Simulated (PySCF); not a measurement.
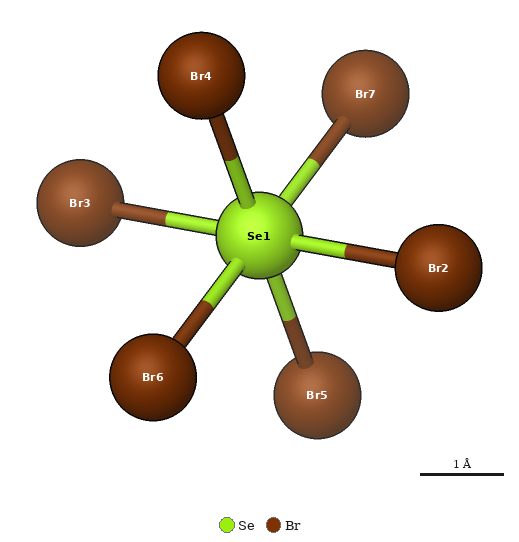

*The structure as given in the input (ball-and-stick view, seen at an oblique angle; atoms are numbered from 1 in the order of the input).*

Bond lengths as drawn: Br–Se 2.61 Å.

**SeBr$_{6}$ (charge −2): spin–spin coupling calculation**

- system: SeBr$_{6}$, charge −2
- method: B3LYP/pcJ-1 Br:pcSseg-1 Se:pcSseg-1 indirect spin-spin coupling, non-relativistic, gas phase (PySCF 2.14.0)

The geometry comes from this level: PBE0-D3(BJ)/def2-SVP. It belongs to a series of runs on one base structure; here: Se, Br.

Input
```
{"job": {"kind": "j", "xc": "B3LYP", "basis": "pcJ-1"}, "charge": -2, "multiplicity": 1}
Se     0.013038    -0.014195    -0.009767
Br    -0.007723    -0.028692     2.602591
Br     0.033495    -0.003328    -2.621720
Br     2.624098     0.013403     0.008901
Br    -2.599496    -0.043690    -0.029239
Br    -0.013507     2.599481     0.002864
Br     0.041946    -2.624989    -0.022179
```

The first line tells a small driver script what to run in PySCF; the rest is the geometry in Å.

Hardware: 1 CPU thread, shared host.

Launched with:
```bash
OMP_NUM_THREADS=1 python <driver script> task.json out
```

Output
```
coarse grid: 51328 points
cycle   1  E = -17844.8085581815  dE = -8.047e+00  |g| = 1.937e+00  |ddm| = 3.356e+00
cycle   2  E = -17844.3918342383  dE =  4.167e-01  |g| = 1.753e+00  |ddm| = 2.780e+00
cycle   3  E = -17844.6280918509  dE = -2.363e-01  |g| = 1.144e+00  |ddm| = 3.139e+00
cycle   4  E = -17844.9861074938  dE = -3.580e-01  |g| = 1.736e-01  |ddm| = 1.478e+00
cycle   5  E = -17844.9929391751  dE = -6.832e-03  |g| = 4.055e-02  |ddm| = 1.772e-01
cycle   6  E = -17844.9931233268  dE = -1.842e-04  |g| = 1.188e-02  |ddm| = 3.741e-02
cycle   7  E = -17844.9931646024  dE = -4.128e-05  |g| = 2.692e-03  |ddm| = 1.657e-02
cycle   8  E = -17844.9931665515  dE = -1.949e-06  |g| = 9.660e-04  |ddm| = 6.037e-03
final grid: 91520 points
cycle   9  E = -17844.9929896198  dE =  1.001e-06  |g| = 2.054e-03  |ddm| = 5.199e-03
cycle  10  E = -17844.9929846089  dE =  5.011e-06  |g| = 4.489e-03  |ddm| = 1.107e-02
cycle  11  E = -17844.9929909397  dE = -6.331e-06  |g| = 7.007e-05  |ddm| = 7.608e-03
cycle  12  E = -17844.9929909402  dE = -5.239e-10  |g| = 3.049e-05  |ddm| = 1.040e-04
converged SCF energy = -17844.9929909402
```

What the run reported

```json
{"quantity": "outcome", "value": "refused by the program"}
{"quantity": "total energy", "value": "−17844.992991 hartree"}
{"quantity": "HOMO", "value": "0.59 eV"}
{"quantity": "LUMO", "value": "4.48 eV"}
```

Diagnosis

The field converged, but a later step was refused: “no nucleus to couple” Spin–orbit coupling is left out, which matters for the heavy atoms. A multiply charged ion in the gas phase: its levels are not those in solution or in a crystal.

Timing: the PySCF run behind this (7 atoms in its input) lasted 43 s of wall time on one thread of AMD EPYC 7R43, with a peak memory of 1.5 GiB. The machine was shared with other jobs.
